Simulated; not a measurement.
# MoS: single-point calculation

MoS (F-43m, 2 atoms in the cell), computed with DFT PBEsol+U, scalar-relativistic, plane waves, PAW, Ueff = 3 eV on Mo d.

The structure was built on a prototype by a generator; it need not be a known phase. The run did not end well. It belongs to a series of runs on one base structure; here: large parallel starting moments. Figures and captions count atoms from 1; the log counts them from 0 in places.

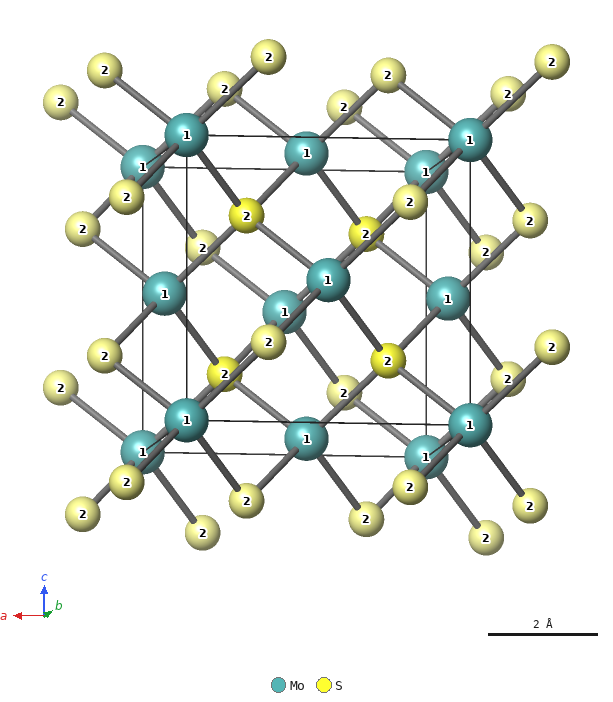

Figure 1. The structure (ball-and-stick view of the cell 4 times as large as that of the calculation, set on its symmetry axes, seen at an oblique angle; neighbours outside the cell are drawn fainter; atoms are numbered from 1 in the order of the input). An atom can appear more than once, as a periodic image.

Input:
```yaml
crystal:
  lattice:
    - [0.0, 2.6374084432, 2.6374084432]
    - [2.6374084432, 0.0, 2.6374084432]
    - [2.6374084432, 2.6374084432, 0.0]
  atoms:
    - { symbol: Mo, position: [0.0, 0.0, 0.0], spin: 3.5 }
    - { symbol: S, position: [0.25, 0.25, 0.25] }
basis:
  ecutwfc: 420
kpoints:
  mp_grid: { grid: [14, 14, 14] }
hamiltonian:
  xc: pbesol
  hubbard: { sites: [{ species: Mo, l: d, u_eff: 3.0 }] }
scf:
  occupations: { method: gaussian, width: 0.05 }
output:
  forces: true
  stress: true
  eigenvalues: true
  populations: true
magnetization:
  spin_polarized: true
```

Command:
```bash
dft run input.yaml --threads 1 --pin off --max-ram 2560MiB --backend cpu --events-out ev --progress --plain --runs-dir out
```

What the program printed:
```
Mo: projections on atomic orbitals take those of the free atom [Ar 3d10] 4s2 4p6 4d5 5s1, of charge +0.00 (hamiltonian.pseudopotentials.projection_atoms); the dataset's partial waves leave at most 6.0e-6 of an orbital's norm unspanned inside its sphere
S: projections on atomic orbitals take those of the free atom [Ne] 3s2 3p4, of charge +0.00 (hamiltonian.pseudopotentials.projection_atoms); the dataset's partial waves leave at most 1.6e-7 of an orbital's norm unspanned inside its sphere
Engine: dft, x86_64-unknown-linux-gnu
Pseudopotentials: kind: paw
Pseudopotential: Mo, paw, valence charge 14, recommended cutoff 420 eV (normal), Mo.paw
Pseudopotential: S, paw, valence charge 6, recommended cutoff 420 eV (normal), S.paw
Functional definition: PBEsol
  exchange = pbesol_x
  correlation = pbesol_c
Crystal: 2 atoms, lattice volume = 36.691 Å³
Basis set: ecut = 420 eV, 725 PW (Γ), exchange–correlation on 50×50×50 points (8 copies of the dense FFT grid, shifted against one another)
Bands: 16, of which v1, the nominal top of the filled ones, is band 10 counted from 1 (9 counted from 0)
Symmetry: 24 space group operations
Space group: F-43m (ITA 216), of the structure as read, at distance tolerance 3.3e-5 Å
Magnetic group: BNS 216.74 (UNI 1576), of the structure as read, at distance tolerance 3.3e-5 Å
k-points: 104 of 2744 (time reversal used)
Non-local potential: Mo, projectors of the file, l = 0: 3, l = 1: 2, l = 2: 2, l = 3: 1
Non-local potential: S, projectors of the file, l = 0: 2, l = 1: 2, l = 2: 2
PAW form: soft (Blöchl's): semilocal exchange-correlation on the pseudo side does not see the compensation charge
PAW frozen core: Mo, regenerated for the run's functional, and the local potential with it (the file was generated under x = pbe(κ = 0.804, μ = 0.2195149727645171), c = pbe(β = 0.06672455060314922))
PAW frozen core: S, regenerated for the run's functional, and the local potential with it (the file was generated under x = pbe(κ = 0.804, μ = 0.2195149727645171), c = pbe(β = 0.06672455060314922))
PAW one-centre angular grid: Mo, 590 points (default); XC on 64 Gauss nodes
PAW one-centre angular grid: S, 110 points (default); XC on 64 Gauss nodes
Initial density: superposition of atomic densities (chi_scale 0.1, normalization cell)
Starting moments: Σ|m| = 3.5 μB on 1 of 2 sites
Initial wavefunctions: pseudopotential atomic-orbital guess
Functional: x = pbesol(κ = 0.804, μ = 0.12345679012345678), c = pbesol(β = 0.046)
SCF iter   1: F=—  HF=-5778.560430 eV  |F-HF|=—  |Δ(HF+E_count)|=         —  Δρ=8.88e-2 (↑8.88e-2 ↓6.04e-2)  dr2=2.13e0  dr2_m=1.60e0  M=2.514 μB ∫|m|=2.627 μB  β_m=0.30  ethr=3.10e-3  ⟨swp⟩=5.9  Hψ=19400  notcnv=0
preconditioner: auto → Kerker (q_TF=auto, 2.466 Å⁻¹)  [metal: Δε(μ)=0.022 eV  Ē_g=11.095 eV  σ=0.050 eV  W_gap=0.24  n_scr=14 (ndim 8)  ℏωp=21.2 eV  f_vac=0.000  D(μ)=1.30/eV (n_scr^D=14)]
spin=Collinear: Kerker preconditioning applied to the charge; magnetization (m = ρ↑ − ρ↓) channel mixes plain (no charge-response kernel on spin).
SCF iter   2: F=—  HF=-5778.531935 eV  |F-HF|=—  |Δ(HF+E_count)|=   2.85e-2  Δρ=6.10e-2 (↑6.10e-2 ↓4.57e-2)  dr2=8.20e-1  dr2_m=8.30e-1  M=2.429 μB ∫|m|=2.561 μB  β_m=0.30  ethr=3.10e-3  ⟨swp⟩=2.0  Hψ=5924  notcnv=0  defer=307
SCF iter   3: F=—  HF=-5778.521914 eV  |F-HF|=—  |Δ(HF+E_count)|=   1.00e-2  Δρ=3.88e-2 (↑3.25e-2 ↓3.88e-2)  dr2=4.61e-2  dr2_m=4.15e-1  M=2.300 μB ∫|m|=2.485 μB  β_m=0.30  ethr=3.10e-3  ⟨swp⟩=2.4  Hψ=5312  notcnv=0  defer=307
SCF iter   4: F=—  HF=-5778.650405 eV  |F-HF|=—  |Δ(HF+E_count)|=   1.28e-1  Δρ=3.20e-2 (↑3.20e-2 ↓2.75e-2)  dr2=3.45e-2  dr2_m=2.92e-1  M=2.137 μB ∫|m|=2.323 μB  β_m=0.30  ethr=2.31e-4  ⟨swp⟩=2.5  Hψ=7173  notcnv=0  defer=307
SCF iter   5: F=—  HF=-5778.736989 eV  |F-HF|=—  |Δ(HF+E_count)|=   8.66e-2  Δρ=2.48e-2 (↑2.48e-2 ↓2.35e-2)  dr2=1.46e-3  dr2_m=1.96e-1  M=1.976 μB ∫|m|=2.178 μB  β_m=0.30  ethr=1.72e-4  ⟨swp⟩=2.5  Hψ=5161  notcnv=0  defer=307
SCF iter   6: F=—  HF=-5778.811130 eV  |F-HF|=—  |Δ(HF+E_count)|=   7.41e-2  Δρ=2.06e-2 (↑2.06e-2 ↓1.94e-2)  dr2=1.39e-3  dr2_m=1.34e-1  M=1.864 μB ∫|m|=2.062 μB  β_m=0.30  ethr=7.28e-6  ⟨swp⟩=2.0  Hψ=5557  notcnv=0  defer=301
SCF iter   7: F=—  HF=-5778.867809 eV  |F-HF|=—  |Δ(HF+E_count)|=   5.67e-2  Δρ=1.73e-2 (↑1.73e-2 ↓1.68e-2)  dr2=3.92e-4  dr2_m=9.76e-2  M=1.750 μB ∫|m|=1.947 μB  β_m=0.30  ethr=6.94e-6  ⟨swp⟩=2.4  Hψ=5444  notcnv=0  defer=301
SCF iter   8: F=—  HF=-5778.913685 eV  |F-HF|=—  |Δ(HF+E_count)|=   4.59e-2  Δρ=1.48e-2 (↑1.48e-2 ↓1.38e-2)  dr2=8.26e-4  dr2_m=6.84e-2  M=1.675 μB ∫|m|=1.862 μB  β_m=0.30  ethr=1.96e-6  ⟨swp⟩=2.2  Hψ=5669  notcnv=0  defer=297
SCF iter   9: F=—  HF=-5778.948473 eV  |F-HF|=—  |Δ(HF+E_count)|=   3.48e-2  Δρ=1.33e-2 (↑1.33e-2 ↓1.11e-2)  dr2=2.74e-3  dr2_m=4.90e-2  M=1.611 μB ∫|m|=1.787 μB  β_m=0.30  ethr=1.96e-6  ⟨swp⟩=2.0  Hψ=5270  notcnv=0  defer=297
SCF iter  10: F=—  HF=-5778.975412 eV  |F-HF|=—  |Δ(HF+E_count)|=   2.69e-2  Δρ=1.17e-2 (↑1.17e-2 ↓9.32e-3)  dr2=3.54e-3  dr2_m=3.54e-2  M=1.553 μB ∫|m|=1.720 μB  β_m=0.30  ethr=1.96e-6  ⟨swp⟩=3.0  Hψ=5623  notcnv=0  defer=296
Mixer restart at iter 10: flushing history
spin-set hold released at iteration 10 (site moments contracting): the magnetisation degrees of freedom join the quasi-Newton model from the next iteration; the mixer history was flushed
SCF iter  11: F=—  HF=-5778.994957 eV  |F-HF|=—  |Δ(HF+E_count)|=   1.95e-2  Δρ=9.36e-3 (↑9.36e-3 ↓7.57e-3)  dr2=2.26e-3  dr2_m=2.28e-2  M=1.530 μB ∫|m|=1.682 μB  β_m=0.53  ethr=1.96e-6  ⟨swp⟩=2.5  Hψ=5515  notcnv=0  defer=294
SCF iter  12: F=—  HF=-5779.035806 eV  |F-HF|=—  |Δ(HF+E_count)|=   4.08e-2  Δρ=2.71e-3 (↑2.61e-3 ↓2.71e-3)  dr2=4.86e-4  dr2_m=2.22e-3  M=1.406 μB ∫|m|=1.518 μB  β_m=0.82  ethr=1.96e-6  ⟨swp⟩=3.1  Hψ=6737  notcnv=0  defer=294
SCF iter  13: F=—  HF=-5779.044528 eV  |F-HF|=—  |Δ(HF+E_count)|=   8.72e-3  Δρ=8.04e-4 (↑8.04e-4 ↓5.67e-4)  dr2=2.15e-4  dr2_m=1.20e-4  M=1.303 μB ∫|m|=1.392 μB  β_m=0.91  ethr=1.96e-6  ⟨swp⟩=2.5  Hψ=6219  notcnv=0  defer=302
SCF iter  14: F=—  HF=-5779.044870 eV  |F-HF|=—  |Δ(HF+E_count)|=   3.41e-4  Δρ=2.19e-4 (↑1.95e-4 ↓2.19e-4)  dr2=3.25e-5  dr2_m=7.99e-6  M=1.296 μB ∫|m|=1.378 μB  β_m=0.96  ethr=1.07e-6  ⟨swp⟩=2.1  Hψ=4944  notcnv=0  defer=304
SCF iter  15: F=—  HF=-5779.044884 eV  |F-HF|=—  |Δ(HF+E_count)|=   1.47e-5  Δρ=1.31e-4 (↑1.12e-4 ↓1.31e-4)  dr2=3.60e-6  dr2_m=4.51e-6  M=1.295 μB ∫|m|=1.375 μB  β_m=0.98  ethr=1.63e-7  ⟨swp⟩=2.3  Hψ=4537  notcnv=0  defer=304
SCF iter  16: F=—  HF=-5779.044889 eV  |F-HF|=—  |Δ(HF+E_count)|=   4.24e-6  Δρ=1.21e-4 (↑1.06e-4 ↓1.21e-4)  dr2=1.56e-6  dr2_m=4.02e-6  M=1.296 μB ∫|m|=1.378 μB  β_m=0.87  ethr=1.80e-8  ⟨swp⟩=2.0  Hψ=5057  notcnv=0  defer=304
SCF iter  17: F=—  HF=-5779.044895 eV  |F-HF|=—  |Δ(HF+E_count)|=   6.69e-6  Δρ=3.51e-5 (↑3.10e-5 ↓3.51e-5)  dr2=2.20e-7  dr2_m=3.28e-7  M=1.296 μB ∫|m|=1.377 μB  β_m=0.94  ethr=7.78e-9  ⟨swp⟩=2.1  Hψ=4176  notcnv=0  defer=304
iter 18 did not close the SCF: its close was put off for a magnetic moment that had not settled (scf_convergence_deferred on its scf_iter line)
SCF iter  18: F=-5779.044896 eV  HF=-5779.044896 eV  |F-HF|=1.14e-8  |Δ(HF+E_count)|=   6.31e-7  Δρ=5.15e-6 (↑5.11e-6 ↓5.15e-6)  dr2=9.59e-9  dr2_m=7.44e-9  M=1.295 μB ∫|m|=1.377 μB  β_m=0.97  ethr=5.00e-10  ⟨swp⟩=9.6  Hψ=13991  notcnv=0
SCF iter  19: F=-5779.044896 eV  HF=-5779.044896 eV  |F-HF|=1.11e-9  |Δ(HF+E_count)|=   1.41e-8  Δρ=1.52e-6 (↑1.38e-6 ↓1.52e-6)  dr2=3.36e-10  dr2_m=6.25e-10  M=1.295 μB ∫|m|=1.377 μB  ethr=4.80e-11  ⟨swp⟩=1.6  Hψ=9294  notcnv=0
SCF 1 converged in 19 iterations: F = -5779.044896 eV  dr2 = 3.36e-10
  greatest PAW one-centre occupation: 0.999 electrons in one spin orbital (limit 2), on the Mo atom at site 0 (counted from 0), in its partial waves of l = 0
Symmetry: 8 space group operations
k-points: 244 of 2744 (time reversal used)
Initial density: read from a saved state, or passed on in memory by an earlier SCF of this step, an earlier step, the calling program or the single point that the run made first
Starting moments: Σ|m| = 3.5 μB on 1 of 2 sites; this step starts from the density that it was given
SCF iter   1: F=—  HF=-5778.919236 eV  |F-HF|=—  |Δ(HF+E_count)|=         —  Δρ=2.64e-2 (↑1.99e-3 ↓2.64e-2)  dr2=1.32e-1  dr2_m=6.00e-2  M=1.200 μB ∫|m|=1.262 μB  ethr=5.00e-6  ⟨swp⟩=1.0  Hψ=69883  notcnv=0
preconditioner: auto → Kerker (q_TF=auto, 2.466 Å⁻¹)  [metal: Δε(μ)=0.010 eV  Ē_g=10.545 eV  σ=0.050 eV  W_gap=0.11  n_scr=14 (ndim 8)  ℏωp=21.2 eV  f_vac=0.000  D(μ)=0.96/eV (n_scr^D=8)]
spin=Collinear: Kerker preconditioning applied to the charge; magnetization (m = ρ↑ − ρ↓) channel mixes plain (no charge-response kernel on spin).
SCF iter   2: F=—  HF=-5779.044956 eV  |F-HF|=—  |Δ(HF+E_count)|=         —  Δρ=1.76e-3 (↑1.76e-3 ↓1.14e-3)  dr2=1.90e-3  dr2_m=5.88e-5  M=1.291 μB ∫|m|=1.364 μB  ethr=5.00e-6  ⟨swp⟩=1.0  Hψ=46111  notcnv=0
SCF iter   3: F=—  HF=-5779.045145 eV  |F-HF|=—  |Δ(HF+E_count)|=   1.89e-4  Δρ=1.76e-4 (↑1.76e-4 ↓1.35e-4)  dr2=3.03e-5  dr2_m=1.93e-6  M=1.293 μB ∫|m|=1.370 μB  ethr=5.00e-6  ⟨swp⟩=1.0  Hψ=21821  notcnv=0
SCF iter   4: F=—  HF=-5779.045141 eV  |F-HF|=—  |Δ(HF+E_count)|=   3.66e-6  Δρ=1.79e-5 (↑1.23e-5 ↓1.79e-5)  dr2=1.42e-7  dr2_m=2.95e-8  M=1.293 μB ∫|m|=1.370 μB  ethr=1.51e-7  ⟨swp⟩=1.0  Hψ=20880  notcnv=0
SCF iter   5: F=-5779.045141 eV  HF=-5779.045141 eV  |F-HF|=2.96e-9  |Δ(HF+E_count)|=   1.50e-8  Δρ=2.01e-6 (↑2.01e-6 ↓1.64e-6)  dr2=4.09e-9  dr2_m=2.04e-10  M=1.293 μB ∫|m|=1.370 μB  ethr=5.00e-10  ⟨swp⟩=1.0  Hψ=22160  notcnv=0
SCF iter   6: F=-5779.045141 eV  HF=-5779.045141 eV  |F-HF|=2.94e-9  |Δ(HF+E_count)|=  1.18e-11  Δρ=2.01e-6 (↑2.01e-6 ↓1.64e-6)  dr2=4.07e-9  dr2_m=2.06e-10  M=1.293 μB ∫|m|=1.370 μB  ethr=2.05e-11  ⟨swp⟩=1.0  Hψ=24519  notcnv=0
SCF 2 converged in 6 iterations: F = -5779.045141 eV  dr2 = 4.07e-9
SCF iter   1: F=—  HF=-5778.918363 eV  |F-HF|=—  |Δ(HF+E_count)|=         —  Δρ=2.75e-2 (↑2.22e-3 ↓2.75e-2)  dr2=1.47e-1  dr2_m=6.52e-2  M=1.187 μB ∫|m|=1.248 μB  ethr=5.00e-6  ⟨swp⟩=1.0  Hψ=69856  notcnv=0
preconditioner: auto → Kerker (q_TF=auto, 2.466 Å⁻¹)  [metal: Δε(μ)=0.009 eV  Ē_g=10.544 eV  σ=0.050 eV  W_gap=0.10  n_scr=14 (ndim 8)  ℏωp=21.2 eV  f_vac=0.000  D(μ)=1.14/eV (n_scr^D=8)]
spin=Collinear: Kerker preconditioning applied to the charge; magnetization (m = ρ↑ − ρ↓) channel mixes plain (no charge-response kernel on spin).
SCF iter   2: F=—  HF=-5779.034164 eV  |F-HF|=—  |Δ(HF+E_count)|=         —  Δρ=2.93e-3 (↑2.21e-3 ↓2.93e-3)  dr2=6.62e-3  dr2_m=2.01e-4  M=1.244 μB ∫|m|=1.307 μB  ethr=5.00e-6  ⟨swp⟩=1.0  Hψ=48240  notcnv=0
SCF iter   3: F=—  HF=-5779.034098 eV  |F-HF|=—  |Δ(HF+E_count)|=   6.64e-5  Δρ=1.30e-3 (↑9.05e-4 ↓1.30e-3)  dr2=1.84e-4  dr2_m=3.16e-4  M=1.251 μB ∫|m|=1.314 μB  ethr=5.00e-6  ⟨swp⟩=1.0  Hψ=23479  notcnv=0
SCF iter   4: F=—  HF=-5779.044138 eV  |F-HF|=—  |Δ(HF+E_count)|=   1.00e-2  Δρ=3.09e-4 (↑5.60e-5 ↓3.09e-4)  dr2=2.88e-5  dr2_m=7.79e-6  M=1.293 μB ∫|m|=1.371 μB  ethr=9.21e-7  ⟨swp⟩=1.0  Hψ=24950  notcnv=0
SCF iter   5: F=—  HF=-5779.044952 eV  |F-HF|=—  |Δ(HF+E_count)|=   8.14e-4  Δρ=1.40e-4 (↑1.40e-4 ↓1.08e-4)  dr2=1.40e-5  dr2_m=1.91e-6  M=1.296 μB ∫|m|=1.377 μB  ethr=1.44e-7  ⟨swp⟩=1.0  Hψ=25306  notcnv=0
SCF iter   6: F=—  HF=-5779.044982 eV  |F-HF|=—  |Δ(HF+E_count)|=   2.98e-5  Δρ=1.83e-5 (↑1.32e-5 ↓1.83e-5)  dr2=1.35e-7  dr2_m=3.45e-8  M=1.296 μB ∫|m|=1.377 μB  ethr=7.01e-8  ⟨swp⟩=1.0  Hψ=22341  notcnv=0
SCF iter   7: F=-5779.044982 eV  HF=-5779.044982 eV  |F-HF|=6.26e-9  |Δ(HF+E_count)|=   2.88e-7  Δρ=3.44e-6 (↑3.44e-6 ↓2.26e-6)  dr2=8.79e-9  dr2_m=8.45e-10  M=1.296 μB ∫|m|=1.377 μB  ethr=5.00e-10  ⟨swp⟩=1.0  Hψ=22446  notcnv=0
iter 8 did not close the SCF: its close was put off until two iterations running show no level that it waits for move by more than its bar (scf_convergence_deferred on its scf_iter line)
SCF iter   8: F=-5779.044982 eV  HF=-5779.044982 eV  |F-HF|=6.34e-9  |Δ(HF+E_count)|=  2.73e-11  Δρ=3.46e-6 (↑3.46e-6 ↓2.27e-6)  dr2=8.90e-9  dr2_m=8.50e-10  M=1.296 μB ∫|m|=1.377 μB  ethr=4.40e-11  ⟨swp⟩=1.0  Hψ=25937  notcnv=0
SCF iter   9: F=-5779.044982 eV  HF=-5779.044982 eV  |F-HF|=9.09e-11  |Δ(HF+E_count)|=  8.89e-10  Δρ=1.29e-6 (↑6.83e-7 ↓1.29e-6)  dr2=9.62e-10  dr2_m=1.20e-10  M=1.296 μB ∫|m|=1.377 μB  ethr=4.40e-11  ⟨swp⟩=1.0  Hψ=21649  notcnv=0
SCF 3 converged in 9 iterations: F = -5779.044982 eV  dr2 = 9.62e-10
iter 1 solved again at ethr=9.76e-8 eV; its pass at ethr=3.10e-3 eV (dr2=1.95e-5 eV) is discarded
SCF iter   1: F=—  HF=-5779.045141 eV  |F-HF|=—  |Δ(HF+E_count)|=         —  Δρ=1.97e-6 (↑1.97e-6 ↓1.58e-6)  dr2=3.87e-9  dr2_m=1.88e-10  M=1.293 μB ∫|m|=1.370 μB  β_m=0.30  ethr=9.76e-8  ⟨swp⟩=3.0  Hψ=66653  notcnv=0
eigensolver tolerance schedule: the retry pair's looser diagonalisation over-reported the residual by 5045.87 of it (diagonalisation noise at 0.19 of the residual, at the tolerance the schedule requests for it); recorded, not acted on — ethr = c·dr2/N_el stays at c = 1.0e-1
preconditioner: auto → Kerker (q_TF=auto, 2.466 Å⁻¹)  [metal: Δε(μ)=0.012 eV  Ē_g=10.481 eV  σ=0.050 eV  W_gap=0.13  n_scr=14 (ndim 8)  ℏωp=21.2 eV  f_vac=0.000  D(μ)=0.95/eV (n_scr^D=8)]
spin=Collinear: Kerker preconditioning applied to the charge; magnetization (m = ρ↑ − ρ↓) channel mixes plain (no charge-response kernel on spin).
SCF iter   2: F=-5779.045141 eV  HF=-5779.045141 eV  |F-HF|=7.00e-10  |Δ(HF+E_count)|=   7.49e-9  Δρ=1.28e-6 (↑1.28e-6 ↓1.24e-6)  dr2=1.53e-9  dr2_m=1.59e-10  M=1.293 μB ∫|m|=1.370 μB  ethr=1.93e-11  ⟨swp⟩=5.8  Hψ=29199  notcnv=0
SCF 4 converged in 2 iterations: F = -5779.045141 eV  dr2 = 1.53e-9
Bands: 17, of which v1, the nominal top of the filled ones, is band 10 counted from 1 (9 counted from 0)
Symmetry: 1 space group operations
k-points: 1376 of 2744 (time reversal used)
Starting moments: Σ|m| = 5 μB on 1 of 2 sites
SCF iter   1: F=—  HF=-5778.026856 eV  |F-HF|=—  |Δ(HF+E_count)|=         —  Δρ=5.72e-2 (↑5.72e-2 ↓3.66e-2)  dr2=1.96e0  dr2_m=4.76e-1  M=3.476 μB ∫|m|=3.597 μB  β_m=0.30  ethr=3.10e-3  ⟨swp⟩=6.0  Hψ=272189  notcnv=0
preconditioner: auto → Kerker (q_TF=auto, 2.466 Å⁻¹)  [metal: Δε(μ)=0.016 eV  Ē_g=12.174 eV  σ=0.050 eV  W_gap=0.18  n_scr=14 (ndim 8)  ℏωp=21.2 eV  f_vac=0.000  D(μ)=1.85/eV (n_scr^D=14)]
spin=Collinear: Kerker preconditioning applied to the charge; magnetization (m = ρ↑ − ρ↓) channel mixes plain (no charge-response kernel on spin).
SCF iter   2: F=—  HF=-5778.051412 eV  |F-HF|=—  |Δ(HF+E_count)|=   2.46e-2  Δρ=4.34e-2 (↑4.34e-2 ↓2.96e-2)  dr2=8.13e-1  dr2_m=3.27e-1  M=3.177 μB ∫|m|=3.347 μB  β_m=0.65  ethr=3.10e-3  ⟨swp⟩=2.0  Hψ=81228  notcnv=0  defer=5796
SCF iter   3: F=—  HF=-5778.684362 eV  |F-HF|=—  |Δ(HF+E_count)|=   6.33e-1  Δρ=1.49e-2 (↑1.23e-2 ↓1.49e-2)  dr2=2.59e-2  dr2_m=5.59e-2  M=2.322 μB ∫|m|=2.553 μB  β_m=0.82  ethr=3.10e-3  ⟨swp⟩=2.4  Hψ=71752  notcnv=0  defer=5796
```

What the run reported:

- outcome: stopped at the time limit
- space group (tolerance 0.01 Å): F-43m (216)
- hardware: 1 thread of Intel Xeon @ 2.90GHz (Ice Lake), 192 GiB of memory available, shared host
- wall time: 5 min
- peak memory: 2 GiB

The run was cut off by its time limit, so the output is incomplete. The electronic state found may not be the lowest one.
